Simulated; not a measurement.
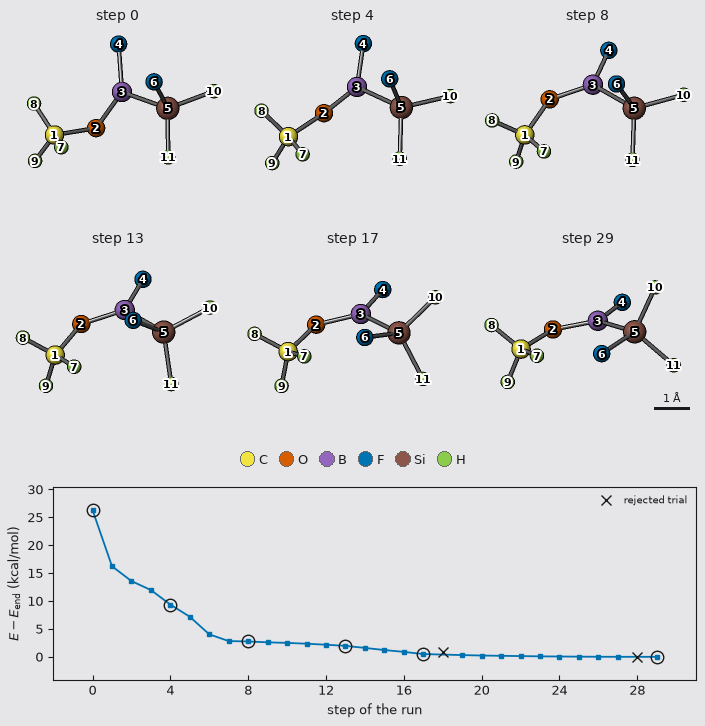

Frames of a relaxation of CH₅BF₂OSi (coarse preliminary run), marked on the history of the run. A ball-and-stick model, seen at a tilt.

The start comes from a force field.

All numbers below come from an electronic-structure code, RKS PBE-D4/def2-SVP.

The input:
```yaml
crystal:
  periodic: [false, false, false]
  atoms:
    - {symbol: C, position_ang: [-1.424700, -0.979400, -0.583700]}
    - {symbol: O, position_ang: [-1.174600, 0.437600, -0.591300]}
    - {symbol: B, position_ang: [-0.267700, 0.712900, 0.499500]}
    - {symbol: F, position_ang: [-0.667500, 1.067600, 1.817900]}
    - {symbol: Si, position_ang: [1.683000, 0.682900, 0.178900]}
    - {symbol: F, position_ang: [2.401200, -0.443400, 1.196700]}
    - {symbol: H, position_ang: [-0.539300, -1.552100, -0.780400]}
    - {symbol: H, position_ang: [-1.937800, -1.231600, 0.341700]}
    - {symbol: H, position_ang: [-2.178300, -1.116300, -1.383000]}
    - {symbol: H, position_ang: [2.243000, 2.019200, 0.512800]}
    - {symbol: H, position_ang: [1.928100, 0.345500, -1.188400]}
basis:
  gaussian: {orbitals: def2-SVP}
hamiltonian: {xc: pbe, dispersion: d4}
relax: {f_tol: 0.03, max_steps: 200}
```

Launched with:
```bash
dft run in.yaml --threads 4 --pin off --events-out ev --progress --plain --max-ram 10444MiB
```

**What happens along the run?**

Over 27 accepted moves (29 points after the start) the energy falls by 26.3 kcal/mol. The largest force component goes from 2.7 to 0.017 eV/Å. The line search rejected the trial steps at points 18, 28 of the run, counted from 0. The forces were under the threshold at step 23 (counted from 0), but the run went on from there. The largest move after the best rigid fit is that of F4, 1.76 Å. By element the largest moves are F 1.76 Å, H 1.46 Å, O 0.74 Å, B 0.43 Å, C 0.35 Å, Si 0.10 Å. Among the contacts that change: O2–B3 1.445 → 1.348 Å, Si5–H11 1.429 → 1.506 Å, B3–F4 1.423 → 1.346 Å, B3–Si5 1.977 → 2.044 Å. Among the angles between lasting bonds that change: C1–O2–B3 107.0° → 125.2°, O2–B3–Si5 119.6° → 129.3°, O2–B3–F4 124.8° → 116.0°. Among other motions, groups turn about B3–Si5 by about 120°, O2–B3 by about 90°, C1–O2 by about 65°. From step 0 to 4: O2 moves most (0.48 Å), energy −16.9 kcal/mol. From step 4 to 8: O and F atoms move most (0.53 Å), energy −6.62 kcal/mol. From step 8 to 13: F6 moves most (0.57 Å), energy −0.79 kcal/mol. From step 13 to 17: F and H atoms move most (0.55 Å), energy −1.47 kcal/mol. From step 17 to 29: H11 moves most (0.59 Å), energy −0.50 kcal/mol.

| step | E − E(0), kcal/mol | largest force component, eV/Å | note |
| --- | --- | --- | --- |
| 0 | 0.00 | 2.6584 |  |
| 1 | -10.06 | 1.4615 |  |
| 2 | -12.73 | 1.1246 |  |
| 3 | -14.34 | 1.1097 |  |
| 4 | -16.94 | 1.0391 |  |
| 5 | -19.13 | 1.0199 |  |
| 6 | -22.27 | 0.6757 |  |
| 7 | -23.48 | 0.1441 |  |
| 8 | -23.55 | 0.4344 |  |
| 9 | -23.71 | 0.2004 |  |
| 10 | -23.81 | 0.1224 |  |
| 11 | -23.96 | 0.3215 |  |
| 12 | -24.14 | 0.4090 |  |
| 13 | -24.34 | 0.6199 |  |
| 14 | -24.71 | 0.6518 |  |
| 15 | -25.09 | 0.5746 |  |
| 16 | -25.42 | 0.6037 |  |
| 17 | -25.81 | 0.2815 |  |
| 18 | -25.51 | 0.5277 | rejected |
| 19 | -26.00 | 0.0819 |  |
| 20 | -26.07 | 0.1235 |  |
| 21 | -26.13 | 0.1638 |  |
| 22 | -26.17 | 0.1255 |  |
| 23 | -26.22 | 0.0261 |  |
| 24 | -26.25 | 0.0755 |  |
| 25 | -26.28 | 0.0602 |  |
| 26 | -26.30 | 0.0414 |  |
| 27 | -26.30 | 0.0416 |  |
| 28 | -26.29 | 0.0805 | rejected |
| 29 | -26.31 | 0.0171 |  |

Timing: the run behind this (11 atoms in its input) needed 44 s on 4 threads of Arm Neoverse V1. The host was shared, and the program was a development build.
